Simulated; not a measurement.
System: Sn3As, space group Im-3m, 4 atoms in the cell.

```yaml
crystal:
  lattice:
    - [-3.00102, 3.00102, 3.00102]
    - [3.00102, -3.00102, 3.00102]
    - [3.00102, 3.00102, -3.00102]
  atoms:
    - { symbol: Sn, position: [0.00000, 0.50000, 0.50000] }
    - { symbol: Sn, position: [0.50000, 0.00000, 0.50000] }
    - { symbol: Sn, position: [0.50000, 0.50000, 0.00000] }
    - { symbol: As, position: [0.00000, 0.00000, 0.00000] }
```

DFT PBE, scalar-relativistic, plane waves, PAW, no spin polarisation, 12×12×12 k mesh, Gaussian smearing of 0.1 eV.

What will the band structure and density of states look like? The path is Γ–H–N–Γ–P–H|P–N.

A metal: bands cross the Fermi level along this path. Bands cross the Fermi level on every line of the path. At Γ the nearest levels lie 2.11 eV below and 3.07 eV above the Fermi level. The density of states at the Fermi level is about 2.1 per eV and cell (mean within 0.25 eV), or 0.53 per atom.

The structure is an invented one, so it need not be a known or stable phase.

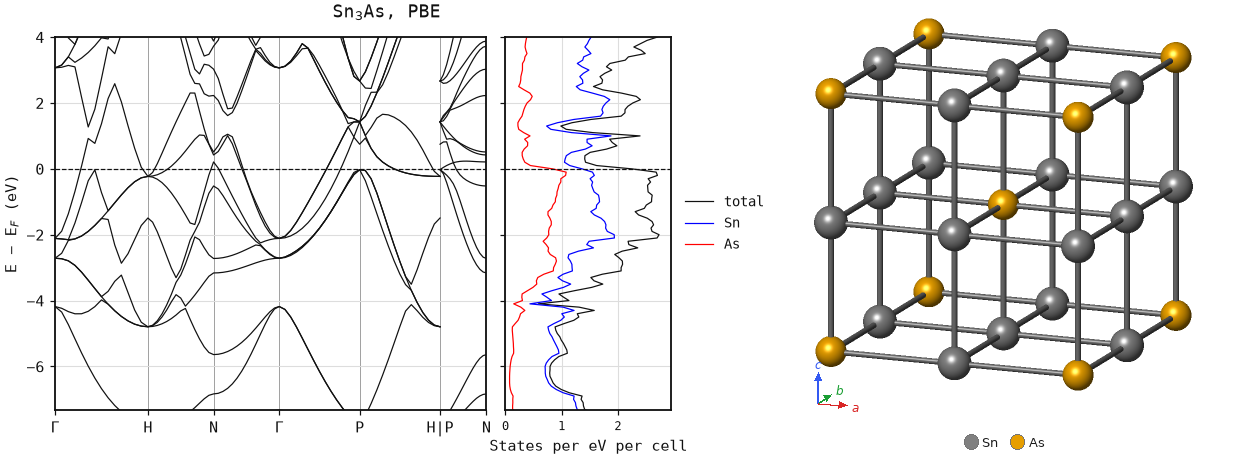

Band structure and density of states, beside the structure. Energies are counted from the Fermi level. The partial curves are projected on Löwdin-orthogonalised atomic shells.

A run of the PBE single point behind this (4 atoms in its input) took 78 s on one thread of Arm Neoverse V1, with a peak memory of 0.58 GiB. The command was `dft run input.yaml --threads 1 --pin off --max-ram 2560MiB --backend cpu --events-out ev --progress --plain --runs-dir out`. The host was shared with other jobs. The program was a development build.
